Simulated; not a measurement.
# KHfO3: a trial structure relaxed, part 2 of 2

Aim: relax a trial structure of KHfO3 and see where it ends.

DFT PBE, scalar-relativistic, plane waves, PAW. The steps go on from the part before.

**4. Full relaxation**

The end of the coarse run is made exact in the group found at a tolerance of 0.06 Å and reduced to its primitive cell.

input.yaml

```yaml
crystal:
  lattice:
    - [4.6507538546, 0.0, 0.0]
    - [-2.3253769273, 4.0276709848, 0.0]
    - [0.0, 0.0, 5.1925610831]
  atoms:
    - { symbol: K, position: [0.0, 0.0, 0.0] }
    - { symbol: Hf, position: [0.0, 0.0, 0.5] }
    - { symbol: O, position: [0.5, 0.0, 0.0] }
    - { symbol: O, position: [0.0, 0.5, 0.0] }
    - { symbol: O, position: [0.5, 0.5, 0.0] }
basis:
  ecutwfc: 420
kpoints:
  mp_grid: { grid: [12, 12, 8] }
hamiltonian:
  xc: pbe
scf:
  occupations: { method: gaussian, width: 0.1 }
output:
  forces: true
  stress: true
  eigenvalues: true
relax:
  adjacent_minimum: "off"
  f_tol: 0.01
  max_steps: 80
  cell: { stress_tol: 0.05 }
```

Command:

```console
$ dft run input.yaml --threads 1 --pin off --max-ram 2560MiB --backend cpu --events-out ev --progress --plain --runs-dir out
```

The program printed:

```text
Warning: RAYON_NUM_THREADS=1 ignored (pool sized by the plan → 1); use --threads N
Engine: dft, x86_64-unknown-linux-gnu
Pseudopotentials: kind: paw
Pseudopotential: K, paw, valence charge 9, recommended cutoff 420 eV (normal), K.paw
Pseudopotential: Hf, paw, valence charge 26, recommended cutoff 420 eV (normal), Hf.paw
Pseudopotential: O, paw, valence charge 6, recommended cutoff 420 eV (normal), O.paw
Functional definition: PBE
  parameter kappa = 0.804
  parameter beta = 0.06672455060314922
  exchange = pbe_x(kappa = kappa, mu = beta*pi^2/3)
  correlation = pbe_c(beta = beta)
Crystal: 5 atoms, lattice volume = 97.266 Å³
Basis set: ecut = 420 eV, 1871 PW (Γ), exchange–correlation on 64×64×72 points (8 copies of the dense FFT grid, shifted against one another)
Bands: 32, of which v1, the nominal top of the filled ones, is band 27 counted from 1 (26 counted from 0)
Symmetry: 24 space group operations
Space group: P6/mmm (ITA 191), of the structure as read, at distance tolerance 4.6e-5 Å
k-points: 95 of 1152
Non-local potential: K, projectors of the file, l = 0: 3, l = 1: 2, l = 2: 2
Non-local potential: Hf, projectors of the file, l = 0: 3, l = 1: 2, l = 2: 2, l = 3: 3
Non-local potential: O, projectors of the file, l = 0: 2, l = 1: 2, l = 2: 1
PAW form: soft (Blöchl's): semilocal exchange-correlation on the pseudo side does not see the compensation charge
PAW one-centre angular grid: K, 110 points (default); XC on 64 Gauss nodes
PAW one-centre angular grid: Hf, 590 points (default); XC on 64 Gauss nodes
PAW one-centre angular grid: O, 110 points (default); XC on 64 Gauss nodes
Initial density: superposition of atomic densities (neutral atoms: chi_scale 0, normalization atom), corrected by the library's trained network
Initial wavefunctions: pseudopotential atomic-orbital guess
Functional: x = pbe(κ = 0.804, μ = 0.2195149727645171), c = pbe(β = 0.06672455060314922)
SCF iter   1: F=—  HF=-18945.442716 eV  |F-HF|=—  |Δ(HF+E_count)|=         —  Δρ=4.44e-2  dr2=4.51e0  ethr=1.77e-3  ⟨swp⟩=5.2  Hψ=11076  notcnv=0
preconditioner: auto → LDOS  [metal: Δε(μ)=0.021 eV  Ē_g=10.227 eV  σ=0.100 eV  W_gap=0.11  n_scr=22 (ndim 8)  ℏωp=24.7 eV  f_vac=0.069  D(μ)=3.96/eV (n_scr^D=28)  β→1.0]
SCF iter   2: F=—  HF=-18945.448304 eV  |F-HF|=—  |Δ(HF+E_count)|=   5.59e-3  Δρ=6.67e-2  dr2=8.45e0  ethr=1.77e-3  ⟨swp⟩=2.7  Hψ=5956  notcnv=0  defer=44
SCF iter   3: F=—  HF=-18945.100157 eV  |F-HF|=—  |Δ(HF+E_count)|=   3.48e-1  Δρ=1.36e-2  dr2=2.43e-1  ethr=1.77e-3  ⟨swp⟩=2.1  Hψ=3735  notcnv=0  defer=41
SCF iter   4: F=—  HF=-18945.144953 eV  |F-HF|=—  |Δ(HF+E_count)|=   4.48e-2  Δρ=2.19e-2  dr2=7.36e-1  ethr=4.59e-4  ⟨swp⟩=3.0  Hψ=6515  notcnv=0  defer=21  recentre
SCF iter   5: F=—  HF=-18945.085871 eV  |F-HF|=—  |Δ(HF+E_count)|=   5.91e-2  Δρ=2.89e-3  dr2=1.12e-2  ethr=4.59e-4  ⟨swp⟩=2.1  Hψ=4550  notcnv=0  defer=17
SCF iter   6: F=—  HF=-18945.085638 eV  |F-HF|=—  |Δ(HF+E_count)|=   2.33e-4  Δρ=9.19e-4  dr2=7.16e-4  ethr=2.11e-5  ⟨swp⟩=2.1  Hψ=4537  notcnv=0  defer=10
SCF iter   7: F=—  HF=-18945.086076 eV  |F-HF|=—  |Δ(HF+E_count)|=   4.38e-4  Δρ=1.05e-3  dr2=2.63e-3  ethr=1.35e-6  ⟨swp⟩=2.1  Hψ=5323  notcnv=0  defer=10
SCF iter   8: F=—  HF=-18945.085980 eV  |F-HF|=—  |Δ(HF+E_count)|=   9.59e-5  Δρ=8.83e-4  dr2=1.88e-3  ethr=1.35e-6  ⟨swp⟩=2.0  Hψ=3717  notcnv=0  defer=10
SCF iter   9: F=—  HF=-18945.085881 eV  |F-HF|=—  |Δ(HF+E_count)|=   9.90e-5  Δρ=3.19e-4  dr2=2.37e-4  ethr=1.35e-6  ⟨swp⟩=1.0  Hψ=3029  notcnv=0  defer=10
SCF iter  10: F=—  HF=-18945.085864 eV  |F-HF|=—  |Δ(HF+E_count)|=   1.69e-5  Δρ=8.88e-5  dr2=1.67e-5  ethr=4.47e-7  ⟨swp⟩=1.1  Hψ=3033  notcnv=0  defer=10
SCF iter  11: F=—  HF=-18945.085818 eV  |F-HF|=—  |Δ(HF+E_count)|=   4.62e-5  Δρ=1.68e-5  dr2=6.30e-7  ethr=3.16e-8  ⟨swp⟩=1.3  Hψ=3092  notcnv=0  defer=6
SCF iter  12: F=-18945.085818 eV  HF=-18945.085818 eV  |F-HF|=2.76e-8  |Δ(HF+E_count)|=   7.46e-8  Δρ=2.66e-6  dr2=7.85e-9  ethr=1.89e-10  ⟨swp⟩=3.7  Hψ=11898  notcnv=0
SCF 1 converged in 12 iterations: F = -18945.085818 eV  dr2 = 7.85e-9
relax step   1: F+E_penalty+E_count = -18945.08581811 eV  Δ(F+E_penalty+E_count) = +0.000e0 eV  max|allowed force component| = 2.146e-29 eV/Å  Δτ_max = 0.0000 Å  P = +0.539 GPa  Ω = 97.266 Å³  (12 SCF iters, dr2 threshold 1.00e-7 eV, accepted)
Crystal: 5 atoms, lattice volume = 98.457 Å³
Basis set: ecut = 420 eV, 1931 PW (Γ), exchange–correlation on 64×64×72 points (8 copies of the dense FFT grid, shifted against one another)
Initial density: handed on by an earlier stage of this run
Initial wavefunctions: those handed on with the density
iter 1 solved again at ethr=1.02e-4 eV; its pass at ethr=3.10e-3 eV (dr2=5.41e-2 eV) is discarded
SCF iter   1: F=—  HF=-18945.091947 eV  |F-HF|=—  |Δ(HF+E_count)|=         —  Δρ=5.28e-3  dr2=5.50e-2  ethr=1.02e-4  ⟨swp⟩=1.1  Hψ=14798  notcnv=0
preconditioner: auto → LDOS  [metal: Δε(μ)=0.002 eV  Ē_g=10.032 eV  σ=0.100 eV  W_gap=0.01  n_scr=22 (ndim 8)  ℏωp=24.5 eV  f_vac=0.063  D(μ)=7.19/eV (n_scr^D=84)  β→1.0]
SCF iter   2: F=—  HF=-18945.089306 eV  |F-HF|=—  |Δ(HF+E_count)|=   2.64e-3  Δρ=2.78e-3  dr2=7.49e-3  ethr=1.02e-4  ⟨swp⟩=1.2  Hψ=3063  notcnv=0
SCF iter   3: F=—  HF=-18945.088539 eV  |F-HF|=—  |Δ(HF+E_count)|=   7.67e-4  Δρ=6.18e-4  dr2=3.88e-4  ethr=1.41e-5  ⟨swp⟩=2.0  Hψ=3986  notcnv=0
SCF iter   4: F=—  HF=-18945.088410 eV  |F-HF|=—  |Δ(HF+E_count)|=   1.28e-4  Δρ=1.50e-4  dr2=2.55e-5  ethr=7.31e-7  ⟨swp⟩=2.0  Hψ=4647  notcnv=0
SCF iter   5: F=—  HF=-18945.088419 eV  |F-HF|=—  |Δ(HF+E_count)|=   8.87e-6  Δρ=1.53e-4  dr2=5.51e-5  ethr=4.81e-8  ⟨swp⟩=2.0  Hψ=5404  notcnv=0
SCF iter   6: F=—  HF=-18945.088414 eV  |F-HF|=—  |Δ(HF+E_count)|=   5.71e-6  Δρ=4.03e-5  dr2=2.25e-6  ethr=4.81e-8  ⟨swp⟩=2.0  Hψ=5094  notcnv=0
SCF iter   7: F=—  HF=-18945.088414 eV  |F-HF|=—  |Δ(HF+E_count)|=   3.84e-7  Δρ=2.37e-5  dr2=9.65e-7  ethr=9.43e-10  ⟨swp⟩=5.4  Hψ=12948  notcnv=0
SCF iter   8: F=-18945.088414 eV  HF=-18945.088414 eV  |F-HF|=5.04e-8  |Δ(HF+E_count)|=   5.00e-8  Δρ=6.58e-6  dr2=7.50e-8  ethr=9.43e-10  ⟨swp⟩=4.2  Hψ=10583  notcnv=0
SCF 2 converged in 8 iterations: F = -18945.088414 eV  dr2 = 7.50e-8
relax step   2: F+E_penalty+E_count = -18945.08841404 eV  Δ(F+E_penalty+E_count) = -2.596e-3 eV  max|allowed force component| = 2.367e-30 eV/Å  Δτ_max = 0.0000 Å  P = +0.195 GPa  Ω = 98.457 Å³  energy of the carried Pulay correction = -2.941e-3 eV  (8 SCF iters, dr2 threshold 5.00e-7 eV, accepted)
Crystal: 5 atoms, lattice volume = 99.158 Å³
Basis set: ecut = 420 eV, 1943 PW (Γ), exchange–correlation on 64×64×72 points (8 copies of the dense FFT grid, shifted against one another)
iter 1 solved again at ethr=3.23e-5 eV; its pass at ethr=3.10e-3 eV (dr2=1.71e-2 eV) is discarded
SCF iter   1: F=—  HF=-18945.088823 eV  |F-HF|=—  |Δ(HF+E_count)|=         —  Δρ=3.06e-3  dr2=1.80e-2  ethr=3.23e-5  ⟨swp⟩=2.1  Hψ=14675  notcnv=0
preconditioner: auto → LDOS  [metal: Δε(μ)=0.012 eV  Ē_g=10.015 eV  σ=0.100 eV  W_gap=0.07  n_scr=22 (ndim 8)  ℏωp=24.5 eV  f_vac=0.063  D(μ)=7.09/eV (n_scr^D=72)  β→1.0]
SCF iter   2: F=—  HF=-18945.088006 eV  |F-HF|=—  |Δ(HF+E_count)|=   8.17e-4  Δρ=1.70e-3  dr2=2.79e-3  ethr=3.23e-5  ⟨swp⟩=1.3  Hψ=3069  notcnv=0
SCF iter   3: F=—  HF=-18945.087688 eV  |F-HF|=—  |Δ(HF+E_count)|=   3.18e-4  Δρ=3.35e-4  dr2=1.15e-4  ethr=5.27e-6  ⟨swp⟩=2.0  Hψ=4861  notcnv=0
SCF iter   4: F=—  HF=-18945.087623 eV  |F-HF|=—  |Δ(HF+E_count)|=   6.53e-5  Δρ=9.06e-5  dr2=1.11e-5  ethr=2.17e-7  ⟨swp⟩=2.1  Hψ=4654  notcnv=0
SCF iter   5: F=—  HF=-18945.087627 eV  |F-HF|=—  |Δ(HF+E_count)|=   4.69e-6  Δρ=7.51e-5  dr2=1.30e-5  ethr=2.10e-8  ⟨swp⟩=2.0  Hψ=5391  notcnv=0
SCF iter   6: F=-18945.087625 eV  HF=-18945.087625 eV  |F-HF|=4.19e-8  |Δ(HF+E_count)|=   2.22e-6  Δρ=1.72e-5  dr2=3.21e-7  ethr=9.43e-10  ⟨swp⟩=3.2  Hψ=13660  notcnv=0
SCF 3 converged in 6 iterations: F = -18945.087625 eV  dr2 = 3.21e-7
relax step   3: F+E_penalty+E_count = -18945.08762495 eV  Δ(F+E_penalty+E_count) = +7.891e-4 eV  max|allowed force component| = 7.152e-30 eV/Å  Δτ_max = 0.0000 Å  P = +0.003 GPa  Ω = 99.158 Å³  energy of the carried Pulay correction = -4.658e-3 eV  (6 SCF iters, dr2 threshold 5.00e-7 eV, accepted)
[... 13 lines left out ...]
relax step   4: F+E_penalty+E_count = -18945.09313818 eV  Δ(F+E_penalty+E_count) = -5.513e-3 eV  max|allowed force component| = 1.304e-29 eV/Å  Δτ_max = 0.0000 Å  P = +0.095 GPa  Ω = 99.158 Å³  stress off target by 1.80e-1 GPa  SCF on the basis re-selected at this cell (its energy is not comparable with the rows above)  (9 SCF iters)
[... 12 lines left out ...]
relax step   5: F+E_penalty+E_count = -18945.09219102 eV  Δ(F+E_penalty+E_count) = +9.472e-4 eV  max|allowed force component| = 8.441e-30 eV/Å  Δτ_max = 0.0000 Å  P = -0.064 GPa  Ω = 99.586 Å³  energy of the carried Pulay correction = -1.043e-3 eV  (7 SCF iters, dr2 threshold 8.11e-8 eV, accepted)
[... 10 lines left out ...]
relax step   6: F+E_penalty+E_count = -18945.09243189 eV  Δ(F+E_penalty+E_count) = -2.409e-4 eV  max|allowed force component| = 2.682e-30 eV/Å  Δτ_max = 0.0000 Å  P = -0.000 GPa  Ω = 99.514 Å³  energy of the carried Pulay correction = -8.748e-4 eV  (6 SCF iters, dr2 threshold 3.93e-8 eV, accepted)
iter 1 solved again at ethr=3.13e-7 eV; its pass at ethr=3.10e-3 eV (dr2=1.66e-4 eV) is discarded
SCF iter   1: F=—  HF=-18945.093302 eV  |F-HF|=—  |Δ(HF+E_count)|=         —  Δρ=2.83e-5  dr2=3.75e-7  ethr=3.13e-7  ⟨swp⟩=2.9  Hψ=18404  notcnv=0
preconditioner: auto → LDOS  [metal: Δε(μ)=0.015 eV  Ē_g=10.009 eV  σ=0.100 eV  W_gap=0.09  n_scr=22 (ndim 8)  ℏωp=24.4 eV  f_vac=0.063  D(μ)=6.87/eV (n_scr^D=70)  β→1.0]
SCF iter   2: F=—  HF=-18945.093266 eV  |F-HF|=—  |Δ(HF+E_count)|=   3.52e-5  Δρ=2.16e-5  dr2=7.75e-7  ethr=7.07e-10  ⟨swp⟩=2.0  Hψ=5517  notcnv=0
SCF iter   3: F=—  HF=-18945.093266 eV  |F-HF|=—  |Δ(HF+E_count)|=   5.03e-8  Δρ=4.39e-6  dr2=2.53e-8  ethr=7.07e-10  ⟨swp⟩=2.0  Hψ=3949  notcnv=0
SCF iter   4: F=—  HF=-18945.093266 eV  |F-HF|=—  |Δ(HF+E_count)|=   3.00e-9  Δρ=4.01e-6  dr2=2.87e-8  ethr=4.77e-11  ⟨swp⟩=2.0  Hψ=5343  notcnv=0
SCF iter   5: F=—  HF=-18945.093266 eV  |F-HF|=—  |Δ(HF+E_count)|=   4.61e-9  Δρ=1.00e-6  dr2=1.04e-9  ethr=4.77e-11  ⟨swp⟩=2.0  Hψ=4368  notcnv=0
SCF iter   6: F=—  HF=-18945.093266 eV  |F-HF|=—  |Δ(HF+E_count)|=  1.82e-10  Δρ=6.09e-7  dr2=6.19e-10  ethr=1.97e-12  ⟨swp⟩=2.0  Hψ=5208  notcnv=0
SCF iter   7: F=-18945.093266 eV  HF=-18945.093266 eV  |F-HF|=2.91e-11  |Δ(HF+E_count)|=  1.16e-10  Δρ=1.88e-7  dr2=4.38e-11  ethr=1.00e-12  ⟨swp⟩=3.0  Hψ=12146  notcnv=0
SCF 7 converged in 7 iterations: F = -18945.093266 eV  dr2 = 4.38e-11
relax step   7: F+E_penalty+E_count = -18945.09326628 eV  Δ(F+E_penalty+E_count) = -8.344e-4 eV  max|allowed force component| = 3.708e-30 eV/Å  Δτ_max = 0.0000 Å  P = +0.007 GPa  Ω = 99.514 Å³  stress off target by 1.77e-2 GPa  SCF on the basis re-selected at this cell (its energy is not comparable with the rows above)  (7 SCF iters)
basis re-selected at this cell: Δ(F+E_penalty+E_count) = -8.344e-4 eV, ΔP = +0.007 GPa vs the last step (what re-selecting the basis moved, of the pressure what is left beyond the Pulay correction that the steps carried, after the strain that the cell walked since its last selection, with what the two solves' SCF thresholds leave and, on support functions, any second-order correction that the steps lacked; it is no measure of the basis error at this ecutwfc). This SCF's stress stands 1.77e-2 GPa from its target on what of the cell is left free (relax.cell.stress_tol is 5.00e-2 GPa) and its largest allowed force component is 3.71e-30 eV/Å (relax.f_tol is 1.00e-2 eV/Å): within both
SCF converged after 7 iterations
Free energy (F): -18945.093266 eV
Harris-Foulkes:  -18945.093266 eV  (|F-HF|=2.91e-11)
Internal energy: -18945.058935 eV  (E = F + TS)
E sigma→0 (E₀):  -18945.076100 eV
Entropy (-TS):   -0.034332 eV (-6.866 meV/atom)
Fermi energy:    6.038016 eV
--- Per-component energies (eV) ---
  E_band       = -473.724049
  E_kinetic    = 1180.592486
  E_local      = -8754.425813  (includes V_loc(G=0)·N_el)
  E_nonlocal   = -1085.698269
  E_hartree    = 3795.249152
  E_xc         = -647.154100
  E_vxc        = -700.700800  (∫ρ·V_xc dr)
  E_paw        = -8176.976374  (= ΣΔE_a)
  E_vpaw       = 1296.003300  (= ΣTr[D̂ρ^β])
  E_aug_tail   = 0.006743  (compensation charges beyond the density's cutoff)
  E_ewald      = -5256.652761
  E_smearing   = -0.034332  (= −TS)
  E_closure    = -0.000000  (closes the sum)
  Σ components = -18945.093266   (vs F -18945.093266, Δ=0.00e0)
--- Forces (eV/Å), atoms counted from 1 ---
  atom   1  K      0.00000000     0.00000000     0.00000000
  atom   2  Hf    -0.00000000    -0.00000000     0.00000000
  atom   3  O     -0.00000000    -0.00000000     0.00000000
  atom   4  O      0.00000000    -0.00000000     0.00000000
  atom   5  O      0.00000000     0.00000000     0.00000000
  max |Σ_I F_I| component: 2.50e-30 eV/Å
--- Stress (GPa, compression-positive) ---
        0.001606      -0.000000       0.000000
       -0.000000       0.001606      -0.000000
        0.000000      -0.000000       0.017703
  P = ⅓ Tr σ = 0.0070 GPa (0.070 kbar)
--- Band table (eV; the first three rows and the last of 95) ---
  k-point 0: bands = ["-58.9116", "-27.4505", "-27.4119", "-27.4119", "-22.2363", "-11.3331", "-9.5161", "-9.5161", "-8.9165", "-8.9153", "-8.8920", "-8.8920", "-8.8523", "-8.8430", "-8.8430", "-6.5431", "-5.9527", "-5.9527", "1.6970", "3.3811", "3.7582", "4.4702", "4.4702", "5.2181", "5.2181", "5.7376", "6.1102", "6.1102", "6.2036", "6.2036", "6.4395", "7.4524"]
  k-point 1: bands = ["-58.9116", "-27.4552", "-27.4119", "-27.4119", "-22.2229", "-11.3326", "-9.5160", "-9.5160", "-8.9165", "-8.9153", "-8.8919", "-8.8919", "-8.8476", "-8.8425", "-8.8425", "-6.6195", "-5.9573", "-5.9573", "1.6980", "3.0455", "4.2153", "4.4663", "4.4663", "5.1556", "5.1556", "5.9640", "6.1923", "6.1923", "6.2795", "6.2795", "6.4395", "7.4533"]
  k-point 2: bands = ["-58.9115", "-27.4664", "-27.4119", "-27.4119", "-22.1907", "-11.3315", "-9.5159", "-9.5159", "-8.9165", "-8.9153", "-8.8915", "-8.8915", "-8.8413", "-8.8413", "-8.8351", "-6.7995", "-5.9682", "-5.9682", "1.7005", "2.6968", "4.4580", "4.4580", "4.8538", "5.0326", "5.0326", "6.4039", "6.4039", "6.4367", "6.4367", "6.4396", "6.6166", "7.4553"]
  k-point 94: bands = ["-58.9115", "-27.4813", "-27.4150", "-27.4150", "-22.1142", "-10.9818", "-10.9818", "-9.4661", "-8.9165", "-8.9158", "-8.8918", "-8.8918", "-8.8401", "-8.8401", "-8.8139", "-7.0079", "-4.9560", "-4.9560", "3.5698", "3.5698", "3.6776", "3.6776", "3.7248", "4.8684", "5.4933", "5.4933", "6.4957", "6.4957", "6.4990", "6.4990", "6.5981", "6.7227"]
--- Relaxed structure (5 steps of the walk, 5 accepted, 2 SCFs on fresh bases) ---
  F+E_penalty+E_count = -18945.09326628 eV   max|allowed force component| = 3.708e-30 eV/Å   (the final SCF, on the basis selected at the relaxed cell)
  cell:  # Å, volume = 99.5143 Å³
    - [4.6586558823809465, -2.5968663082354907e-34, -2.0125713888825054e-33]
    - [-2.3293279411904733, 4.03451434163171, 8.938380847830604e-34]
    - [-2.392003439704866e-33, -1.4496990543665854e-34, 5.294603574427403]
  atoms:
    - { symbol: K, position: [-1.1531489424801054e-36, 5.4043691273906216e-36, -3.998784391868657e-36] }
    - { symbol: Hf, position: [-2.1157781319595148e-35, 6.71187778724319e-36, 0.5] }
    - { symbol: O, position: [0.5, 1.4818431478329085e-36, 1.0048877564469449e-35] }
    - { symbol: O, position: [4.080581316551711e-68, 0.5, -7.623890109436793e-36] }
    - { symbol: O, position: [0.5, 0.5, 6.386041770740116e-36] }
```

Run time: 4.4 min. Hardware: 1 thread of AMD EPYC (Zen 3), shared host; peak memory 0.56 GiB.

Relaxation path:

| step | energy from step 1 (eV/cell) | largest force component (eV/Å) | pressure (GPa) | volume (Å³) |
| --- | --- | --- | --- | --- |
| 1 | 0.0000 | 0.0000 | 0.54 | 97.27 |
| 2 | -0.0026 | 0.0000 | 0.19 | 98.46 |
| 3 | -0.0018 | 0.0000 | 0.00 | 99.16 |
| 4 | -0.0073 | 0.0000 | 0.10 | 99.16 |
| 5 | -0.0064 | 0.0000 | -0.06 | 99.59 |
| 6 | -0.0066 | 0.0000 | 0.00 | 99.51 |
| 7 | -0.0074 | 0.0000 | 0.01 | 99.51 |

Step 1 is the start. Steps 4, 7 each repeat the geometry before them on a plane-wave basis chosen anew, so the energy can jump there without any move.

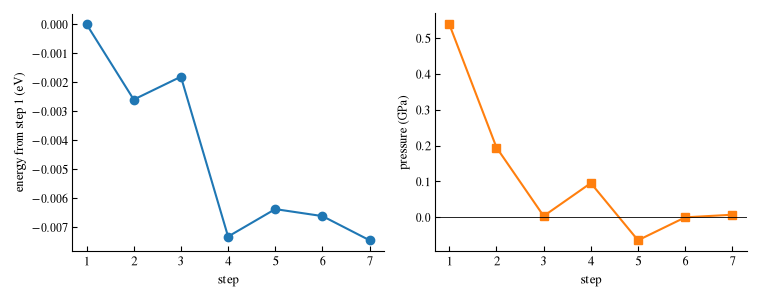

Energy and pressure along the relaxation.

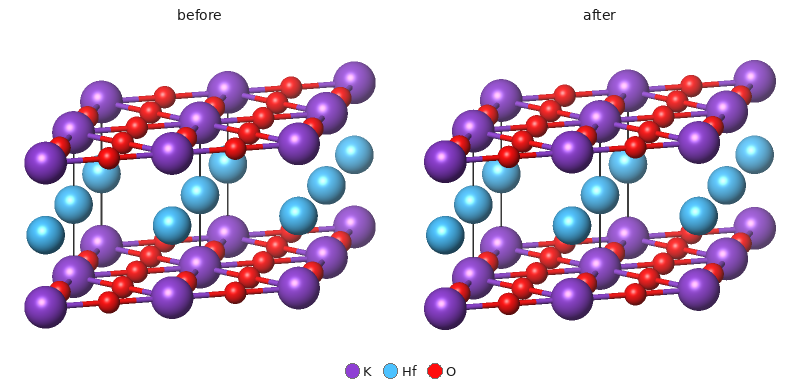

The structure before (left) and after (right) the relaxation, drawn at the same scale.

|  | before | after | change |
| --- | --- | --- | --- |
| a (Å) | 4.651 | 4.659 | +0.2 % |
| b (Å) | 4.651 | 4.659 | +0.2 % |
| c (Å) | 5.193 | 5.295 | +2.0 % |
| volume (Å³/atom) | 19.45 | 19.90 | +2.3 % |
| shortest distance (Å) | 2.325 | 2.329 | +0.2 % |
| space group (0.01 Å) | P6/mmm | P6/mmm | same |

Forces and stress were held to the start's 24 operations: a distortion of lower symmetry was not tested.

**5. Changing settings: ecutrho_ratio 4, xc r2scan**

input.yaml

```yaml
crystal:
  lattice:
    - [4.6586558824, 0.0, 0.0]
    - [-2.3293279412, 4.0345143416, 0.0]
    - [0.0, 0.0, 5.2946035744]
  atoms:
    - { symbol: K, position: [0.0, 0.0, 0.0] }
    - { symbol: Hf, position: [0.0, 0.0, 0.5] }
    - { symbol: O, position: [0.5, 0.0, 0.0] }
    - { symbol: O, position: [0.0, 0.5, 0.0] }
    - { symbol: O, position: [0.5, 0.5, 0.0] }
basis:
  ecutwfc: 420
  ecutrho_ratio: 4
kpoints:
  mp_grid: { grid: [12, 12, 8] }
hamiltonian:
  xc: r2scan
scf:
  occupations: { method: gaussian, width: 0.1 }
output:
  forces: true
  eigenvalues: true
  stress: true
```

Command:

```console
$ dft run input.yaml --threads 1 --pin off --max-ram 2560MiB --backend cpu --events-out ev --progress --plain --runs-dir out
```

The program printed, cut to the lines that bear on the results:

```text
Warning: basis.ecutwfc = 420 eV is below the records' recommended 500 eV, and the density's cutoff is lower with it unless basis.ecutrho_ratio is high enough to keep the records' density cutoff: compare with a run at a higher cutoff
Warning: basis.ecutrho_ratio = 4 (ecutrho = 1680 eV) is below the records' recommended 2000 eV
Warning: RAYON_NUM_THREADS=1 ignored (pool sized by the plan → 1); use --threads N
[...]
Pseudopotentials: kind: paw
Pseudopotential: K, paw, valence charge 9, recommended cutoff 500 eV (meta_gga), K.paw
Pseudopotential: Hf, paw, valence charge 26, recommended cutoff 500 eV (meta_gga), Hf.paw
[...]
E sigma→0 (E₀):  -18963.792091 eV
Entropy (-TS):   -0.030788 eV (-6.158 meV/atom)
Fermi energy:    5.906136 eV
[...]
--- Forces (eV/Å), atoms counted from 1 ---
  atom   1  K     -0.00000000    -0.00000000     0.00000000
  atom   2  Hf     0.00000000    -0.00000000     0.00000000
  atom   3  O     -0.00000000     0.00000000     0.00000000
  atom   4  O      0.00000000     0.00000000     0.00000000
  atom   5  O      0.00000000     0.00000000     0.00000000
[...]
--- Stress (GPa, compression-positive) ---
       -2.038336      -0.000000       0.000000
       -0.000000      -2.038336       0.000000
        0.000000       0.000000      -2.047832
  P = ⅓ Tr σ = -2.0415 GPa (-20.415 kbar)
--- Band table (eV; the first three rows and the last of 95) ---
[...]
```

It took 82 s on 1 thread of AMD EPYC (Zen 3), shared host; peak memory 0.69 GiB.

```
    run     ending   energy change  pressure (GPa)  gap (eV)  force (eV/Å)  cycles     time
 step 4  converged               -             0.0      0.00          0.00       -  4.4 min
variant  converged  not comparable            -2.0      0.00          0.00      12     82 s
```

Total energies don't compare across a change of functional; the pressure goes from 0.0 to -2.0 GPa. The numerical grids changed too. The cutoff is under what these potentials recommend, as the log warns, so basis error is mixed in.

**6. Summary of results**

What follows sums up all 2 parts. Changes of volume or cell count from the first structure of part 1.

```
                                                              quantity                                                                       value
                                symmetry at the end (tolerance 0.05 Å)                                                space group P6/mmm (No. 191)
                                                     conventional cell  a = 4.659 Å, b = 4.659 Å, c = 5.295 Å, α = 90.00°, β = 90.00°, γ = 120.00°
                                                                volume                                                               19.90 Å³/atom
energy over the elements (uncorrected; H, N, O, F and Cl as molecules)                                                               +1.79 eV/atom
                                                       gap on the mesh                                                                none (metal)
```

What this shows: The space group P6/mmm (No. 191) is kept, and the volume per atom grows by 23.4 % from the first guess. With a positive formation energy it can't be a ground state. No finished test with a distortion of lower symmetry is shown, so the end may be a saddle point. Spin-orbit coupling is left out for Hf. Spin polarisation is off in the runs that give these values; a magnetic solution could lie lower.
